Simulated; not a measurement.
# Cr(100) / 1 layer LiF / Pd(100): current against voltage, part 2 of 2

Wanted: I(V), the biased transmission and the potential profile of Cr(100) / 1 layer LiF / Pd(100).

unnamed code; plane-wave DFT, PBE+D3(BJ), PAW files; relaxation of a short slab with its lowest layers held; PAW set soft_1 (the session's first sound run).

So far. Step 2 (Relaxing the junction's middle): One spacing between layers goes from 2.90 Å at the start to 1.97 Å. The largest force component on a free atom ends at 0.0075 eV/Å, under the tolerance of 0.03, after 12 steps.

## (3) Under bias

This step: plane-wave DFT, PBE, PAW files; density and current solved under bias between two reservoirs (Landauer), middle relaxed in a short slab, bulk layers laid on; PAW set soft_1.

System of this step: Cr(100) / 1 layer LiF / Pd(100). The cell holds 31 atoms: 16 Cr, 1 F, 1 Li and 13 Pd. Cell: a = 2.884 Å, b = 2.884 Å, c = 61.518 Å, α = 90.0°, β = 90.0°, γ = 90.0°. It derives from LiF and Cr and Pd. Regions: left lead, 16 atoms (16 Cr); barrier, 2 atoms (1 F and 1 Li); right lead, 13 atoms (13 Pd). Vacuum lies along c.

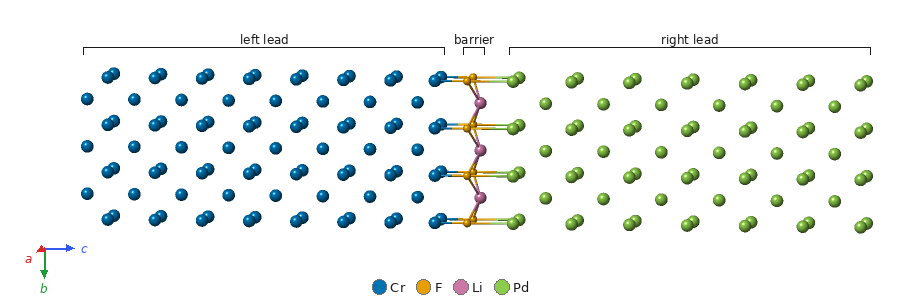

The cell of this step (chromium blue, fluorine orange, lithium pink, palladium green). 1×3×1 cells are drawn. Some periodic images of atoms are drawn too.

input.yaml

```yaml
crystal:
  lattice:
    - [2.8839, 0.0, 0.0]
    - [0.0, 2.8839, 0.0]
    - [0.0, 0.0, 61.5178254736]
  atoms:
    - { symbol: Cr, position: [0.5, 0.5, 0.1137881573] }
    - { symbol: Cr, position: [0.0, 0.0, 0.1372277049] }
    - { symbol: Cr, position: [0.5, 0.5, 0.1606672525] }
    - { symbol: Cr, position: [0.0, 0.0, 0.1841068001] }
    - { symbol: Cr, position: [0.5, 0.5, 0.2075463478] }
    - { symbol: Cr, position: [0.0, 0.0, 0.2309858954] }
    - { symbol: Cr, position: [0.5, 0.5, 0.254425443] }
    - { symbol: Cr, position: [0.0, 0.0, 0.2778649906] }
    - { symbol: Cr, position: [0.5, 0.5, 0.3013045383] }
    - { symbol: Cr, position: [0.0, 0.0, 0.3247440859] }
    - { symbol: Cr, position: [0.5, 0.5, 0.3481836335] }
    - { symbol: Cr, position: [0.0, 0.0, 0.3716231812] }
    - { symbol: Cr, position: [0.5, 0.5, 0.3950627288] }
    - { symbol: Cr, position: [0.0, 0.0, 0.4185022764] }
    - { symbol: Cr, position: [0.5, 0.5, 0.4423617026] }
    - { symbol: Cr, position: [0.0, 0.0, 0.4626189815] }
    - { symbol: F, position: [0.0, 0.0, 0.4947180722] }
    - { symbol: Li, position: [0.5, 0.5, 0.5050220251] }
    - { symbol: Pd, position: [0.0, 0.0, 0.5404498452] }
    - { symbol: Pd, position: [0.5, 0.5, 0.5698725494] }
    - { symbol: Pd, position: [0.0, 0.0, 0.598630667] }
    - { symbol: Pd, position: [0.5, 0.5, 0.6273887846] }
    - { symbol: Pd, position: [0.0, 0.0, 0.6561469022] }
    - { symbol: Pd, position: [0.5, 0.5, 0.6849050197] }
    - { symbol: Pd, position: [0.0, 0.0, 0.7136631373] }
    - { symbol: Pd, position: [0.5, 0.5, 0.7424212549] }
    - { symbol: Pd, position: [0.0, 0.0, 0.7711793724] }
    - { symbol: Pd, position: [0.5, 0.5, 0.79993749] }
    - { symbol: Pd, position: [0.0, 0.0, 0.8286956076] }
    - { symbol: Pd, position: [0.5, 0.5, 0.8574537252] }
    - { symbol: Pd, position: [0.0, 0.0, 0.8862118427] }
kpoints:
  mp_grid: { grid: [7, 7, 1] }
hamiltonian:
  xc: pbe
  pseudopotentials: { kind: paw, paw: { folder: soft_1 } }
scf:
  occupations: { method: fermi_dirac, width: 0.1 }
  max_iter: 80
output:
  current_voltage:
    leads: [[5, 7], [25, 27]]
    bias: [0.5, -0.5, 1.0, -1.0]
    kmesh: [20, 20]
    de: 0.036
    electrode_ends: [15, 18]
  write_potential: true
  write_density: true
  volumetric_format: npy
  elf: true
```

Started as:

```console
dft run input.yaml --threads 4 --pin off --max-ram 15360MiB --backend cpu --events-out ev --progress --plain --runs-dir out
```

Numbers of over 12 decimals in the logs are rounded to 6 here.

What it wrote:

```text
[...]
Crystal: 31 atoms, lattice volume = 511.636 Å³
Basis set: ecut = 420 eV, 9977 PW (Γ)
Bands: 281, of which v1, the nominal top of the filled ones, is band 234 counted from 1 (233 counted from 0)
Symmetry: 8 space group operations
[...]
k-points: 10 of 49
[...]
SCF iter   1: F=—  HF=-145816.907891 eV  |F-HF|=—  |Δ(HF+E_count)|=         —  Δρ=3.88e-1  dr2=1.57e5  ethr=3.10e-3  ⟨swp⟩=6.7  Hψ=10004  notcnv=0
[...]
SCF iter  18: F=-145702.819155 eV  HF=-145702.819155 eV  |F-HF|=2.65e-8  |Δ(HF+E_count)|=   7.74e-9  Δρ=1.54e-6  dr2=3.14e-8  ethr=2.14e-11  ⟨swp⟩=2.1  Hψ=4917  notcnv=0
SCF 1 converged in 18 iterations: F = -145702.819155 eV  dr2 = 3.14e-8
[...]
bias +0 V, iteration  1: dr2 5.05e-1 eV, mean Fermi level 13.6198 eV
bias +0 V, iteration  2: dr2 7.31e-3 eV, mean Fermi level 13.6188 eV
bias +0 V, iteration  3: dr2 4.64e-3 eV, mean Fermi level 13.6207 eV
bias +0 V, iteration  4: dr2 1.35e-3 eV, mean Fermi level 13.6208 eV
bias +0 V, iteration  5: dr2 4.40e-4 eV, mean Fermi level 13.6208 eV
bias +0 V, iteration  6: dr2 5.82e-5 eV, mean Fermi level 13.6212 eV
bias +0 V, iteration  7: dr2 7.46e-6 eV, mean Fermi level 13.6213 eV
bias +0 V, iteration  8: dr2 5.76e-6 eV, mean Fermi level 13.6212 eV
bias +0 V, iteration  9: dr2 1.26e-6 eV, mean Fermi level 13.6212 eV
bias +0 V, iteration 10: dr2 1.82e-7 eV, mean Fermi level 13.6212 eV
bias +0 V, iteration 11: dr2 4.88e-8 eV, mean Fermi level 13.6212 eV
bias +0.5 V, iteration  1: dr2 1.78e3 eV, mean Fermi level 13.6498 eV
bias +0.5 V, iteration  2: dr2 2.44e2 eV, mean Fermi level 13.6273 eV
bias +0.5 V, iteration  3: dr2 2.22e1 eV, mean Fermi level 13.6089 eV
bias +0.5 V, iteration  4: dr2 9.04e-1 eV, mean Fermi level 13.6137 eV
bias +0.5 V, iteration  5: dr2 1.25e-1 eV, mean Fermi level 13.6143 eV
bias +0.5 V, iteration  6: dr2 7.70e-3 eV, mean Fermi level 13.6163 eV
bias +0.5 V, iteration  7: dr2 3.90e-3 eV, mean Fermi level 13.6173 eV
bias +0.5 V, iteration  8: dr2 1.07e-3 eV, mean Fermi level 13.6175 eV
bias +0.5 V, iteration  9: dr2 2.03e-4 eV, mean Fermi level 13.6177 eV
bias +0.5 V, iteration 10: dr2 6.38e-5 eV, mean Fermi level 13.6179 eV
bias +0.5 V, iteration 11: dr2 9.59e-6 eV, mean Fermi level 13.6179 eV
bias +0.5 V, iteration 12: dr2 2.92e-7 eV, mean Fermi level 13.6179 eV
bias +0.5 V, iteration 13: dr2 1.21e-7 eV, mean Fermi level 13.6179 eV
bias +0.5 V, iteration 14: dr2 2.70e-8 eV, mean Fermi level 13.6179 eV
bias -0.5 V, iteration  1: dr2 6.75e-2 eV, mean Fermi level 13.6251 eV
bias -0.5 V, iteration  2: dr2 4.17e-2 eV, mean Fermi level 13.6248 eV
bias -0.5 V, iteration  3: dr2 1.02e-2 eV, mean Fermi level 13.6243 eV
bias -0.5 V, iteration  4: dr2 5.16e-4 eV, mean Fermi level 13.6242 eV
bias -0.5 V, iteration  5: dr2 9.26e-5 eV, mean Fermi level 13.6244 eV
bias -0.5 V, iteration  6: dr2 1.04e-4 eV, mean Fermi level 13.6246 eV
bias -0.5 V, iteration  7: dr2 5.83e-6 eV, mean Fermi level 13.6244 eV
bias -0.5 V, iteration  8: dr2 1.62e-6 eV, mean Fermi level 13.6244 eV
bias -0.5 V, iteration  9: dr2 4.42e-7 eV, mean Fermi level 13.6244 eV
bias -0.5 V, iteration 10: dr2 8.38e-8 eV, mean Fermi level 13.6244 eV
bias +1 V, iteration  1: dr2 4.17e-1 eV, mean Fermi level 13.6158 eV
bias +1 V, iteration  2: dr2 6.29e-1 eV, mean Fermi level 13.6126 eV
bias +1 V, iteration  3: dr2 2.69e-2 eV, mean Fermi level 13.6142 eV
bias +1 V, iteration  4: dr2 3.58e-3 eV, mean Fermi level 13.6144 eV
bias +1 V, iteration  5: dr2 7.17e-4 eV, mean Fermi level 13.6147 eV
[...]
bias -1 V, iteration  3: dr2 2.59e-1 eV, mean Fermi level 13.6262 eV
bias -1 V, iteration  4: dr2 8.41e-2 eV, mean Fermi level 13.6268 eV
bias -1 V, iteration  5: dr2 2.71e-3 eV, mean Fermi level 13.6268 eV
bias -1 V, iteration  6: dr2 6.14e-4 eV, mean Fermi level 13.6268 eV
bias -1 V, iteration  7: dr2 1.44e-4 eV, mean Fermi level 13.6269 eV
bias -1 V, iteration  8: dr2 9.09e-5 eV, mean Fermi level 13.6268 eV
bias -1 V, iteration  9: dr2 4.66e-5 eV, mean Fermi level 13.6269 eV
bias -1 V, iteration 10: dr2 3.22e-6 eV, mean Fermi level 13.6269 eV
bias -1 V, iteration 11: dr2 9.06e-7 eV, mean Fermi level 13.6269 eV
bias -1 V, iteration 12: dr2 1.69e-7 eV, mean Fermi level 13.6269 eV
bias -1 V, iteration 13: dr2 1.88e-7 eV, mean Fermi level 13.6269 eV
bias -1 V, iteration 14: dr2 8.29e-8 eV, mean Fermi level 13.6269 eV
transmission: 231 of 2310 steps passed
transmission: 464 of 2310 steps passed
[...]
transmission: 2310 of 2310 steps passed
[...]
SCF converged after 18 iterations
Free energy (F): -145702.819155 eV
[...]
Internal energy: -145701.609795 eV  (E = F + TS)
E sigma→0 (E₀):  -145702.214475 eV
Entropy (-TS):   -1.209361 eV (-39.012 meV/atom)
Fermi energy:    13.618795 eV
[...]
--- Band table (eV; the first three rows and the last of 10) ---
  k-point 0: bands = [... 230 lower, 13.2841, 13.2866, 13.3421, 13.4210, 13.4210, 13.4340, 13.4568, 13.4999, ... 43 higher]
  k-point 1: bands = [... 230 lower, 13.2083, 13.3579, 13.4142, 13.4551, 13.4669, 13.5023, 13.6304, 13.6504, ... 43 higher]
  k-point 2: bands = [... 230 lower, 13.3089, 13.3158, 13.3975, 13.4998, 13.5393, 13.6503, 13.6880, 13.7146, ... 43 higher]
  k-point 9: bands = [... 230 lower, 13.8129, 14.0565, 14.5170, 14.5290, 14.5292, 14.5425, 14.5896, 14.6786, ... 43 higher]
--- Current–voltage curve ---
  leads      : [5, 7] from 7.00 to 25.75 and [25, 27] from 35.06 to 54.52 Å, reservoirs outside 18.93 and 42.13
  electrodes : end at 28.46 and 33.25 Å
  density    : 310 bands, filled at a thermal energy of 1.000e-1 eV; current at 300 K
  bias (V)   current (A)   every other point   every other energy   edges, levels   drop (V)   electrons moved   misfit (meV)   iterations
        +0      0.0000e0            0.0000e0             0.0000e0        0.0000e0     +0.000            0.00e0           64.3   11
      +0.5     6.3181e-7           7.8011e-7            6.3197e-7       1.1063e-8     +0.493           9.07e-3           66.4   14
      -0.5    -7.3618e-7          -7.3789e-7           -7.4172e-7       6.0549e-8     -0.488          -8.73e-3           62.7   10
        +1     1.3458e-6           1.1740e-6            1.3477e-6       1.0267e-8     +0.984           1.81e-2           68.7   12
        -1    -2.1092e-6          -2.0078e-6           -2.1008e-6       7.4482e-8     -0.971          -1.53e-2           55.2   14
  At 0 V the conductance is 9.4698e-7 S, 1.1386e13 S/m².
```

It took 41 min on 4 threads of Arm Neoverse V1, shared host; peak memory 4.2 GiB; 2.5 h of CPU time.

Reading the cycles: dr2 is the Hartree energy of the density residual (eV), the measure of convergence; HF is the Harris–Foulkes estimate of the energy, which meets the free energy F at convergence.

This step gave:

```
free energy                               : -145702.8192 eV
energy at zero smearing                   : -145702.2145 eV
Fermi energy                              : 13.62 eV
conductance at 0 V                        : 1.14e13 S/m²
conductance at 0 V per cell               : 0.01222 G₀
current at 0.5 V                          : 6.32e-7 A
voltage drop at 0.5 V                     : 0.4925 V
current at -0.5 V                         : -7.36e-7 A
voltage drop at -0.5 V                    : -0.4885 V
current at 1 V                            : 1.35e-6 A
voltage drop at 1 V                       : 0.9841 V
current at -1 V                           : -2.11e-6 A
voltage drop at -1 V                      : -0.9709 V
cell area                                 : 8.317 Å²
I/V at the lowest positive bias, per cell : 0.01631 G₀
```

Cell area 8.317 Å². Current through one cell, I against bias:

| bias (V) | current through one cell, I (μA) |
| --- | --- |
| -1.000 | -2.11 |
| -0.500 | -0.736 |
| 0.000 | 0 |
| 0.500 | 0.632 |
| 1.000 | 1.35 |

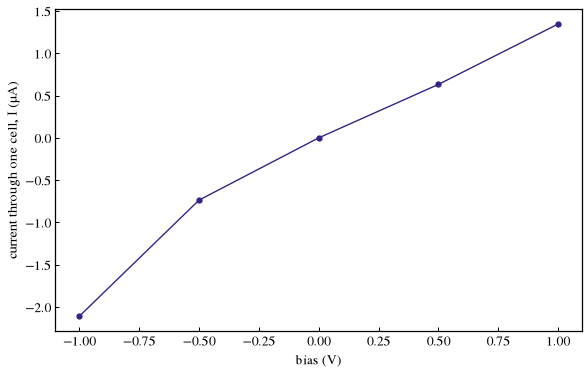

Current through one cell, I against bias.

Curves for up to five of the biases; the window between the two Fermi levels is ±V/2. Transmission per spin, zone mean against energy, zero at the mean Fermi level; read off at these points:

| energy (eV) | 0 V | 0.5 V | -0.5 V | 1 V | -1 V |
| --- | --- | --- | --- | --- | --- |
| -0.76 | - | - | - | 0.0666 | 0.0285 |
| -0.70 | - | - | - | 0.0592 | 0.0527 |
| -0.60 | - | - | - | 0.0317 | 0.0524 |
| -0.50 | - | 0.0355 | 0.0712 | 0.0388 | 0.0282 |
| -0.40 | - | 0.0223 | 0.0580 | 0.0178 | 0.0321 |
| -0.30 | - | 0.0165 | 0.0277 | 0.0107 | 0.0342 |
| -0.20 | 0.0438 | 0.0110 | 0.0244 | 0.0111 | 0.0246 |
| -0.10 | 0.0146 | 0.0103 | 0.0254 | 0.00806 | 0.0218 |
| 0.00 | 0.0120 | 0.0177 | 0.0173 | 0.0111 | 0.0225 |
| 0.07 | 0.0100 | 0.0306 | 0.0171 | 0.0124 | 0.0185 |
| 0.10 | 0.0143 | 0.0246 | 0.0154 | 0.0120 | 0.0187 |
| 0.20 | 0.00912 | 0.0109 | 0.0141 | 0.0147 | 0.0244 |
| 0.30 | - | 0.00890 | 0.0133 | 0.0613 | 0.0327 |
| 0.32 | - | 0.00877 | 0.0139 | 0.0679 | 0.0325 |
| 0.40 | - | 0.00943 | 0.0179 | 0.0273 | 0.0311 |
| 0.50 | - | 0.0182 | 0.0250 | 0.0202 | 0.0289 |
| 0.60 | - | - | - | 0.0265 | 0.0256 |
| 0.70 | - | - | - | 0.0208 | 0.0413 |

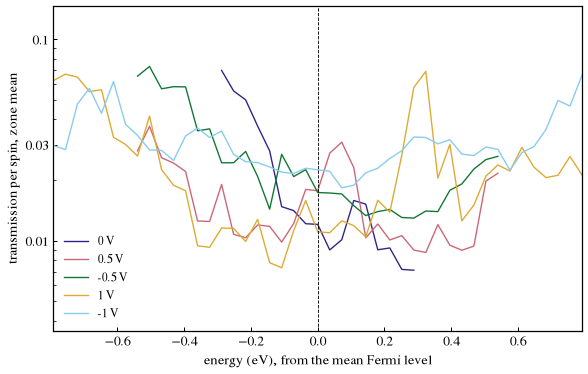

Transmission per spin, zone mean against energy.

Open channels of the leads at 0 V, zone mean against energy, zero at the Fermi level:

| energy (eV) | channels left | channels right |
| --- | --- | --- |
| -0.288 | 1.22 | 2.62 |
| -0.252 | 1.24 | 2.47 |
| -0.216 | 1.25 | 2.42 |
| -0.180 | 1.24 | 2.31 |
| -0.144 | 1.25 | 2.19 |
| -0.108 | 1.27 | 1.91 |
| -0.072 | 1.30 | 1.86 |
| -0.036 | 1.29 | 1.80 |
| 0.000 | 1.34 | 1.67 |
| 0.036 | 1.34 | 1.64 |
| 0.072 | 1.34 | 1.63 |
| 0.108 | 1.39 | 1.55 |
| 0.144 | 1.49 | 1.41 |
| 0.180 | 1.50 | 1.28 |
| 0.216 | 1.49 | 1.27 |
| 0.252 | 1.56 | 1.21 |
| 0.288 | 1.55 | 1.06 |

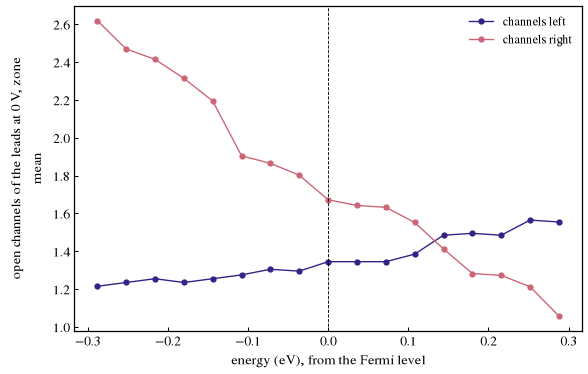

Open channels of the leads at 0 V, zone mean, plotted against energy.

Hartree potential energy less that at 0 V, planar mean against z:

| z (Å) | 0.5 V (eV) | -0.5 V (eV) | 1 V (eV) | -1 V (eV) |
| --- | --- | --- | --- | --- |
| 0 | 0.00924 | -0.00911 | 0.0198 | -0.0189 |
| 5 | 0.237 | -0.237 | 0.474 | -0.476 |
| 10 | 0.247 | -0.247 | 0.493 | -0.495 |
| 15 | 0.245 | -0.244 | 0.490 | -0.488 |
| 20 | 0.244 | -0.243 | 0.489 | -0.482 |
| 25 | 0.245 | -0.244 | 0.488 | -0.478 |
| 30 | 0.118 | -0.116 | 0.229 | -0.198 |
| 35 | -0.242 | 0.237 | -0.483 | 0.451 |
| 40 | -0.249 | 0.246 | -0.495 | 0.486 |
| 45 | -0.250 | 0.249 | -0.500 | 0.497 |
| 50 | -0.253 | 0.252 | -0.505 | 0.504 |
| 55 | -0.254 | 0.254 | -0.509 | 0.508 |
| 60 | -0.0634 | 0.0640 | -0.125 | 0.128 |

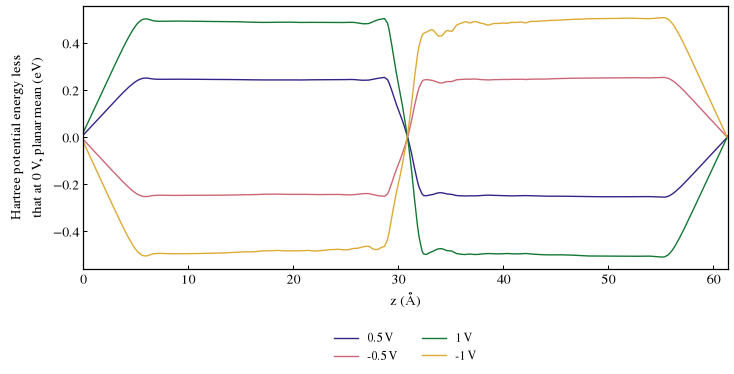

Hartree potential energy less that at 0 V, planar mean against z.

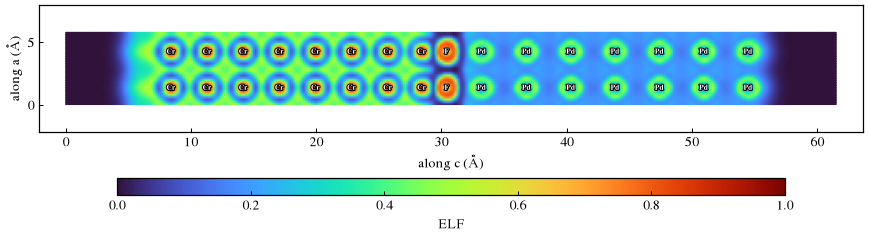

ELF in the ca plane at fractional y = 0.000, with atoms of Cr and F and Pd within 0.2 Å of it. It is the smooth field of the valence electrons, not physical close to the nuclei. The map starts off the cell's origin, so that atoms lie inside it.

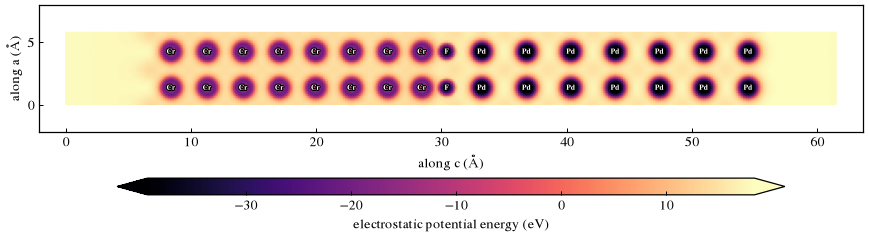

Electrostatic potential energy in the ca plane at fractional y = 0.000, with atoms of Cr and F and Pd within 0.2 Å of it. With pseudopotentials it is smooth inside the atoms' cores, unlike the true potential. The map starts off the cell's origin, so that atoms lie inside it.

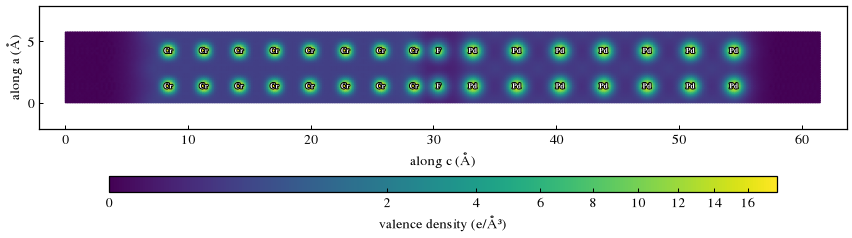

Valence density in the ca plane at fractional y = 0.000, with atoms of Cr and F and Pd within 0.2 Å of it. It is the smooth field of the valence electrons, not physical close to the nuclei. The map starts off the cell's origin, so that atoms lie inside it. The colour scale is stretched toward low values.

The biased cycles converged, and the potential of a lead differs from one period to the next by at most 69 meV, more than the few hundredths of an eV wanted.

By hand: at 1 V the transmission averages 0.0179 per spin between −V/2 and V/2, so I ≈ G0 T V = 7.748×10⁻⁵ S × 0.0179 × 1 V = 1.4e-6 A, against 1.3e-6 A from the program's sum.

## (4) Slope of the curve

This step: plane-wave DFT, PBE, PAW files; density and current solved under bias between two reservoirs (Landauer), differences of the sweep; PAW set soft_1.

The dI/dV by differences by bias:

| bias (V) | dI/dV by differences (G0 a cell) |
| --- | --- |
| -0.750 | 0.0354 |
| -0.250 | 0.0190 |
| 0.250 | 0.0163 |
| 0.750 | 0.0184 |

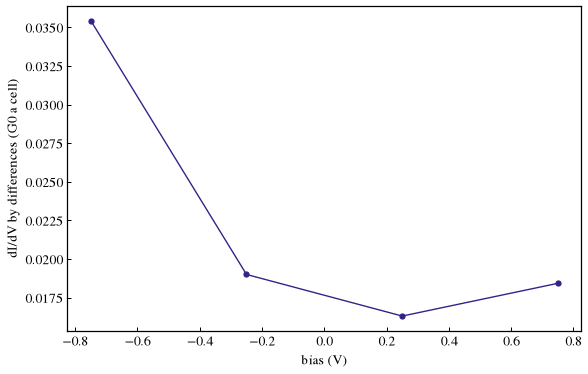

dI/dV by differences, plotted against bias.

Rectification, by row:

| \|V\| (V) | I(+V) / \|I(-V)\| |
| --- | --- |
| 0.5 | 0.8582 |
| 1 | 0.6381 |

## (5) Results

- conductance at 0 V: 1.1e13 S/m²
- current density at -1 V: -2.54e13 A/m²
- current density at -0.5 V: -8.85e12 A/m²
- current density at 0.5 V: 7.60e12 A/m²
- current density at 1 V: 1.62e13 A/m²
- voltage drop at 1 V: 0.984 V

The junction passes 1.6e13 A/m² at 1 V and has a conductance of 1.1e13 S/m² at 0 V. With 0.012 G0 per surface cell the junction is in the tunnelling regime. 98.4 % of the bias falls between the cuts in the two leads at 1 V, the rest at the reservoirs. From 0.5 to 1 V in size, I/V changes by a factor of 1.1 on the positive branch (near linear) and 1.4 on the negative one (superlinear). The conductance at 0 V is 0.75 times I/V at 0.5 V: the 0 V transmission averaged over the window of ±0.25 eV, 0.018, gives about that, though the curve under bias need not be the same point by point. At ±1 V the current is 1.6 times larger when the upper lead has the higher Fermi level, and the half mesh gives the same sense (1.7). The leads' potential fails to repeat by up to 69 meV, more than the few hundredths of an eV wanted. On every other k-point the current differs by up to 23 % (at 0.5 V), so the mesh isn't converged. A semilocal functional makes the barrier's gap too small, which is expected to leave the current too high. The runs have no spin polarisation, although Cr can order magnetically, which would change the channels. The LiF is strained by 1.3 % in plane. Pd(100) is stretched by 4.8 % in plane to fit Cr(100).

[Logs are printed without paths, hosts, clocks, repeated set-up lines and the standing remarks that a program may print on its own settings, such as how far it seeks lower states.]

[Hosts, paths, dates, database ids (printed as entryN), source tags and the programs' standing remarks are cut or masked in the printed files.]
